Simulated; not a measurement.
Geometry relaxation, with input and output: SiNH₄O (charge +1)

The run: geometry relaxation of SiNH₄O, charge +1. Method and program: r2SCAN/def2-SVP, RKS.

The geometry comes from this level: PBE0-D4/def2-TZVP. Figures and captions count atoms from 1; the log counts them from 0 in places.

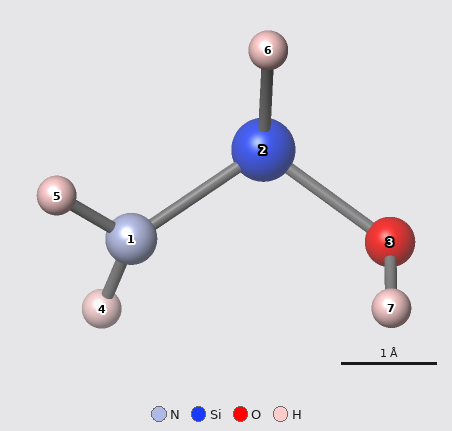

The starting structure (ball-and-stick view, seen at a tilt; atoms are numbered from 1 in the order of the input).

### Key numbers

| quantity | value |
| --- | --- |
| outcome | converged |
| total energy | −421.369247 hartree |
| basis functions | 66 |
| largest force | 0.007 eV/Å |
| SCF solution under orbital rotations | stable |
| hardware | 1 thread of Arm Neoverse V2, 24 GiB of memory available, shared host |
| wall time | 21 s |
| peak memory | 0.13 GiB |

### Input
```yaml
crystal:
  periodic: [false, false, false]
  atoms:
    - symbol: "N"
      position_ang: [-0.694900, 0.548300, -0.575200]
    - symbol: Si
      position_ang: [0.293100, 0.159000, 0.781300]
    - symbol: O
      position_ang: [1.622900, -0.672400, 0.270300]
    - symbol: H
      position_ang: [-0.355900, 1.168100, -1.294800]
    - symbol: H
      position_ang: [-1.685800, 0.673200, -0.432900]
    - symbol: H
      position_ang: [-0.599100, -0.661900, 1.664700]
    - symbol: H
      position_ang: [1.480900, -1.282400, -0.459000]
basis:
  gaussian: {orbitals: def2-SVP}
total_charge: 1
hamiltonian: {xc: r2scan}
relax: {}
```

Command:
```bash
dft run in.yaml --threads 1 --pin off --max-ram 3480MiB --events-out events.jsonl --progress --plain --runs-dir runs
```

### The program's output
```
The last accepted step is kept in runs//last_step.txt (removed where the run ends without a failure and the disk answers)
Functional definition: r2SCAN
  name "r2SCAN"
  parameter k0 = 0.174
  parameter k1 = 0.065
  parameter a1 = 4.9479
  exchange = r2scan_x(k0 = k0, k1 = k1, a1 = a1)
  correlation = r2scan_c
743 factors; their error is unknown
mean field evaluation 1: about -11442.5499 eV, gradient 1.1e2 eV
mean field evaluation 2: about -11352.1734 eV, gradient 2.0e2 eV
mean field evaluation 4: about -11464.1786 eV, gradient 1.5e1 eV
mean field evaluation 8: about -11464.6452 eV, gradient 9.1e-2 eV
mean field evaluation 16: about -11464.5984 eV, gradient 4.0e-5 eV
mean field -11464.59837366 eV, -421.3162192483 hartree, gradient 4.0e-5 eV, S^2 0.000000; 0 other end points of the search recorded, 0 dependent functions left out
the calculation of the forces begins
reference -11464.59838166 eV, -421.3162195420 hartree; 16, 16 occupied and 50, 50 virtual orbitals, 743 factors
relax step   1: F+E_penalty+E_count = -11464.59837366 eV  Δ(F+E_penalty+E_count) = +0.000e0 eV  max|allowed force component| = 2.978e0 eV/Å  Δτ_max = 0.0000 Å  (26 SCF iters, accepted)
these checks for a lower state are left out or cut short: starts, cluster_reference, orbital_swaps, neighbouring_geometries, increment
743 factors; their error is unknown
mean field -11465.33267904 eV, -421.3432044732 hartree, gradient 1.9e-5 eV, S^2 0.000000; 0 other end points of the search recorded, 0 dependent functions left out
the calculation of the forces begins
reference -11465.33268712 eV, -421.3432047699 hartree; 16, 16 occupied and 50, 50 virtual orbitals, 743 factors
relax step   2: F+E_penalty+E_count = -11465.33267904 eV  Δ(F+E_penalty+E_count) = -7.343e-1 eV  max|allowed force component| = 2.064e0 eV/Å  Δτ_max = 0.1949 Å  (34 SCF iters, accepted)
these checks for a lower state are left out or cut short: starts, cluster_reference, orbital_swaps, neighbouring_geometries, increment
743 factors; their error is unknown
mean field evaluation 32: about -11465.6838 eV, gradient 1.4e-5 eV
mean field -11465.68378588 eV, -421.3561074116 hartree, gradient 1.4e-5 eV, S^2 0.000000; 0 other end points of the search recorded, 0 dependent functions left out
the calculation of the forces begins
reference -11465.68379406 eV, -421.3561077120 hartree; 16, 16 occupied and 50, 50 virtual orbitals, 743 factors
relax step   3: F+E_penalty+E_count = -11465.68378588 eV  Δ(F+E_penalty+E_count) = -3.511e-1 eV  max|allowed force component| = 2.113e0 eV/Å  Δτ_max = 0.2000 Å  (32 SCF iters, accepted)
these checks for a lower state are left out or cut short: starts, cluster_reference, orbital_swaps, neighbouring_geometries, increment
743 factors; their error is unknown
mean field -11465.85279447 eV, -421.3623183625 hartree, gradient 1.2e-5 eV, S^2 0.000000; 0 other end points of the search recorded, 0 dependent functions left out
the calculation of the forces begins
reference -11465.85280268 eV, -421.3623186644 hartree; 16, 16 occupied and 50, 50 virtual orbitals, 743 factors
relax step   4: F+E_penalty+E_count = -11465.85279447 eV  Δ(F+E_penalty+E_count) = -1.690e-1 eV  max|allowed force component| = 1.397e0 eV/Å  Δτ_max = 0.1859 Å  (34 SCF iters, accepted)
these checks for a lower state are left out or cut short: starts, cluster_reference, orbital_swaps, neighbouring_geometries, increment
743 factors; their error is unknown
mean field -11466.00681204 eV, -421.3679784039 hartree, gradient 1.4e-5 eV, S^2 0.000000; 0 other end points of the search recorded, 0 dependent functions left out
the calculation of the forces begins
reference -11466.00682025 eV, -421.3679787055 hartree; 16, 16 occupied and 50, 50 virtual orbitals, 743 factors
relax step   5: F+E_penalty+E_count = -11466.00681204 eV  Δ(F+E_penalty+E_count) = -1.540e-1 eV  max|allowed force component| = 6.126e-1 eV/Å  Δτ_max = 0.2000 Å  (32 SCF iters, accepted)
these checks for a lower state are left out or cut short: starts, cluster_reference, orbital_swaps, neighbouring_geometries, increment
743 factors; their error is unknown
mean field -11466.03727305 eV, -421.3690978253 hartree, gradient 2.4e-5 eV, S^2 0.000000; 0 other end points of the search recorded, 0 dependent functions left out
the calculation of the forces begins
reference -11466.03728132 eV, -421.3690981292 hartree; 16, 16 occupied and 50, 50 virtual orbitals, 743 factors
relax step   6: F+E_penalty+E_count = -11466.03727305 eV  Δ(F+E_penalty+E_count) = -3.046e-2 eV  max|allowed force component| = 4.270e-1 eV/Å  Δτ_max = 0.0969 Å  (28 SCF iters, accepted)
these checks for a lower state are left out or cut short: starts, cluster_reference, orbital_swaps, neighbouring_geometries, increment
743 factors; their error is unknown
mean field -11466.04077466 eV, -421.3692265072 hartree, gradient 1.4e-5 eV, S^2 0.000000; 0 other end points of the search recorded, 0 dependent functions left out
the calculation of the forces begins
reference -11466.04078292 eV, -421.3692268108 hartree; 16, 16 occupied and 50, 50 virtual orbitals, 743 factors
relax step   7: F+E_penalty+E_count = -11466.04077466 eV  Δ(F+E_penalty+E_count) = -3.502e-3 eV  max|allowed force component| = 2.089e-1 eV/Å  Δτ_max = 0.0220 Å  (28 SCF iters, accepted)
these checks for a lower state are left out or cut short: starts, cluster_reference, orbital_swaps, neighbouring_geometries, increment
743 factors; their error is unknown
mean field evaluation 64: about -11466.0900 eV, gradient 6.4e-4 eV
mean field -11466.04133337 eV, -421.3692470393 hartree, gradient 1.3e-5 eV, S^2 0.000000; 0 other end points of the search recorded, 0 dependent functions left out
the calculation of the forces begins
reference -11466.04134163 eV, -421.3692473431 hartree; 16, 16 occupied and 50, 50 virtual orbitals, 743 factors
relax step   8: F+E_penalty+E_count = -11466.04133337 eV  Δ(F+E_penalty+E_count) = -5.587e-4 eV  max|allowed force component| = 6.863e-3 eV/Å  Δτ_max = 0.0045 Å  (29 SCF iters, accepted)
```

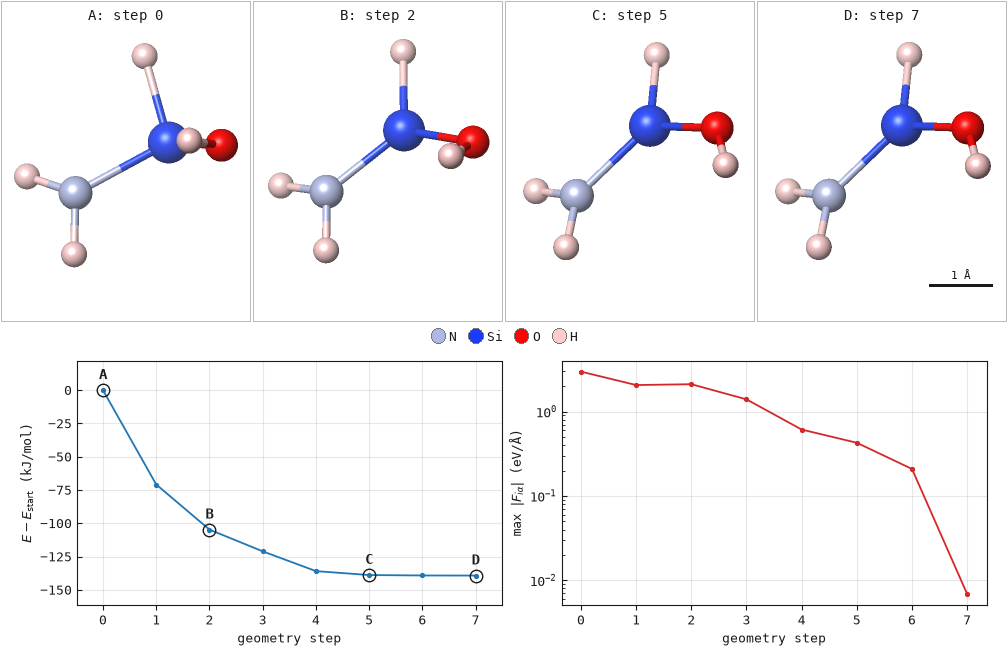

Frames of the relaxation (ball-and-stick view, seen at a tilt) above the curves, on which the letters mark them (the first geometry is step 0 here and step 1 in the log).

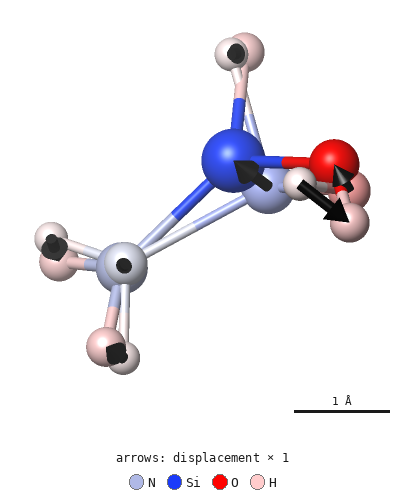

Start (faint) and end (solid) with the displacements as black arrows, at true length (ball-and-stick view, seen at a tilt). The two geometries are laid on each other by the best rigid fit. The largest move after the best rigid fit is that of H7, 0.66 Å. By element the largest moves are H 0.66 Å, Si 0.56 Å, O 0.33 Å, N 0.15 Å. Among the contacts that change: N1–Si2 1.723 → 1.650 Å, Si2–O3 1.649 → 1.587 Å, Si2–H6 1.500 → 1.460 Å, N1–H4 1.008 → 1.021 Å. Among the angles that change: Si2–O3–H7 115.8° → 133.6°, N1–Si2–H6 104.3° → 120.0°, N1–Si2–O3 109.4° → 124.7°. Over 7 geometry steps the energy falls by 139.2 kJ/mol. The largest force component goes from 3 to 0.0069 eV/Å. (Atoms are counted from 1 in the order of the input.)

```
743 factors; their error is unknown
mean field -11466.04133337 eV, -421.3692470393 hartree, gradient 1.3e-5 eV, S^2 0.000000; 1 other end points of the search recorded, 0 dependent functions left out
the calculation of the forces begins
reference -11466.04134163 eV, -421.3692473431 hartree; 16, 16 occupied and 50, 50 virtual orbitals, 743 factors
Total energy: -11466.04134163 eV, -421.3692473431 hartree
Atom 0 at    -0.780197     0.658368    -0.533943 Å, force     0.002540    -0.000283    -0.003159 eV/Å
Atom 1 at     0.033661    -0.272017     0.559142 Å, force    -0.003982    -0.000088     0.004585 eV/Å
Atom 2 at     1.449532    -0.941151     0.300349 Å, force     0.002505     0.001087    -0.006863 eV/Å
Atom 3 at    -0.463480     0.895950    -1.474815 Å, force    -0.000555    -0.001169     0.005016 eV/Å
Atom 4 at    -1.691331     1.067938    -0.318075 Å, force    -0.002955     0.001422    -0.000635 eV/Å
Atom 5 at    -0.545557    -0.530074     1.874705 Å, force     0.000987     0.001188    -0.002506 eV/Å
Atom 6 at     2.058573    -0.947114    -0.452962 Å, force     0.001460    -0.002158     0.003561 eV/Å
Dipole moment:    -0.208718     0.236919    -0.276815 e Å
```

### Trajectory as extended XYZ (Å, eV, eV/Å), 8 frames, from step=1 to step=8
```
7
Properties=species:S:1:pos:R:3:forces:R:3 step=1 energy=-11464.59837
N    -0.6949    0.5483   -0.5752    1.2508   0.4433   1.6981
Si    0.2931    0.1590    0.7813   -0.8908  -2.9782  -2.6627
O     1.6229   -0.6724    0.2703   -0.3879   1.4944   1.6411
H    -0.3559    1.1681   -1.2948    0.1712   0.1506  -0.9084
H    -1.6858    0.6732   -0.4329   -0.7532   0.2982   0.1520
H    -0.5991   -0.6619    1.6647    0.4942   0.7413   0.7379
H     1.4809   -1.2824   -0.4590    0.1158  -0.1496  -0.6579
7
Properties=species:S:1:pos:R:3:forces:R:3 step=2 energy=-11465.33268
N    -0.7282    0.5927   -0.5850    0.9660   0.0095   1.5532
Si    0.2064   -0.0048    0.7210   -0.6470  -1.5357  -2.0636
O     1.6404   -0.6770    0.2913   -1.0135   0.5404   0.5875
H    -0.3372    1.1496   -1.3498   -0.0541  -0.1896  -0.1216
H    -1.7241    0.7662   -0.4439   -0.1231   0.2044  -0.0138
H    -0.5943   -0.6441    1.8210    0.5313   0.6790  -0.0153
H     1.5982   -1.2507   -0.5003    0.3404   0.2920   0.0735
7
Properties=species:S:1:pos:R:3:forces:R:3 step=3 energy=-11465.68379
N    -0.7306    0.5589   -0.5440   -1.7195   2.0743  -1.7555
Si    0.0901   -0.1397    0.6301    1.5836  -2.1128   1.7516
O     1.5858   -0.6850    0.3214   -0.6899  -0.3129  -0.5992
H    -0.2986    1.0026   -1.3716   -0.3041  -0.3212   0.2576
H    -1.6939    0.9099   -0.3833    0.4986  -0.2286  -0.2559
H    -0.5985   -0.5976    1.8650    0.3062   0.4019  -0.1963
H     1.7070   -1.1172   -0.5632    0.3250   0.4993   0.7976
7
Properties=species:S:1:pos:R:3:forces:R:3 step=4 energy=-11465.85279
N    -0.7550    0.6032   -0.5507   -0.0464   0.0442   0.2595
Si    0.0324   -0.3116    0.5891    0.2754   0.4351   0.4497
O     1.5662   -0.7673    0.3441   -0.5505  -0.5754  -1.3968
H    -0.3114    1.0095   -1.3825   -0.1852  -0.2032   0.0993
H    -1.7124    0.9445   -0.4013    0.1942  -0.0877  -0.1227
H    -0.5764   -0.5090    1.9457    0.2768  -0.0544  -0.6648
H     1.8178   -1.0374   -0.5900    0.0357   0.4416   1.3757
7
Properties=species:S:1:pos:R:3:forces:R:3 step=5 energy=-11466.00681
N    -0.7726    0.6586   -0.5290   -0.1352   0.0794  -0.0957
Si    0.0562   -0.2654    0.5524   -0.0923  -0.2032   0.6126
O     1.4919   -0.9421    0.3501   -0.4785   0.2372  -0.0551
H    -0.4315    0.9352   -1.4453    0.0458   0.0556  -0.2360
H    -1.7182    1.0209   -0.3543    0.2283  -0.1004   0.0795
H    -0.5329   -0.5206    1.8680    0.0145   0.0155  -0.0555
H     1.9684   -0.9548   -0.4875    0.4175  -0.0841  -0.2498
7
Properties=species:S:1:pos:R:3:forces:R:3 step=6 energy=-11466.03727
N    -0.7829    0.6605   -0.5348   -0.0204   0.0051   0.0071
Si    0.0347   -0.2677    0.5561    0.4270  -0.1853  -0.0934
O     1.4685   -0.9329    0.3149   -0.3542   0.1562  -0.0493
H    -0.4741    0.9031   -1.4756    0.0364   0.0108  -0.0494
H    -1.6942    1.0677   -0.3137   -0.0017  -0.0136   0.0078
H    -0.5499   -0.5321    1.8630   -0.0272  -0.0054   0.0896
H     2.0590   -0.9666   -0.4554   -0.0598   0.0321   0.0876
7
Properties=species:S:1:pos:R:3:forces:R:3 step=7 energy=-11466.04077
N    -0.7802    0.6582   -0.5335   -0.0198   0.0129  -0.0037
Si    0.0329   -0.2714    0.5603    0.1833  -0.0862  -0.0381
O     1.4537   -0.9423    0.3015   -0.2089   0.0825   0.0693
H    -0.4616    0.8969   -1.4733   -0.0002   0.0001  -0.0022
H    -1.6928    1.0668   -0.3194    0.0171  -0.0070  -0.0036
H    -0.5472   -0.5290    1.8748    0.0010  -0.0045   0.0117
H     2.0564   -0.9473   -0.4560    0.0275   0.0022  -0.0334
7
Properties=species:S:1:pos:R:3:forces:R:3 step=8 energy=-11466.04133
N    -0.7802    0.6584   -0.5339    0.0025  -0.0003  -0.0032
Si    0.0337   -0.2720    0.5591   -0.0040  -0.0001   0.0046
O     1.4495   -0.9412    0.3003    0.0025   0.0011  -0.0069
H    -0.4635    0.8960   -1.4748   -0.0006  -0.0012   0.0050
H    -1.6913    1.0679   -0.3181   -0.0030   0.0014  -0.0006
H    -0.5456   -0.5301    1.8747    0.0010   0.0012  -0.0025
H     2.0586   -0.9471   -0.4530    0.0015  -0.0022   0.0036
```

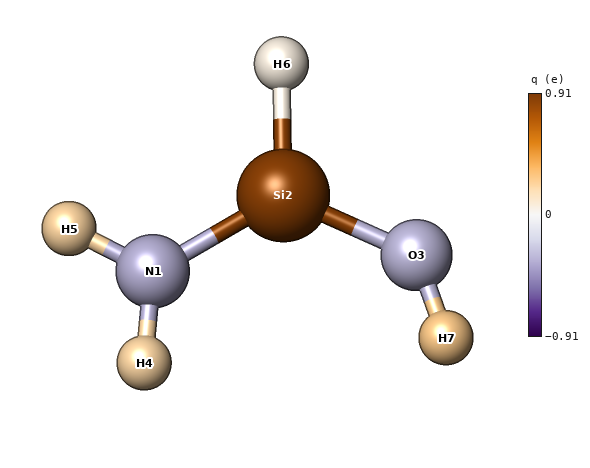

Mulliken charges, as the colour of each atom (ball-and-stick view, seen at a tilt; atoms are numbered from 1 in the order of the input). By element: N −0.34, Si +0.87, O −0.31 and H +0.06 to +0.27 e.
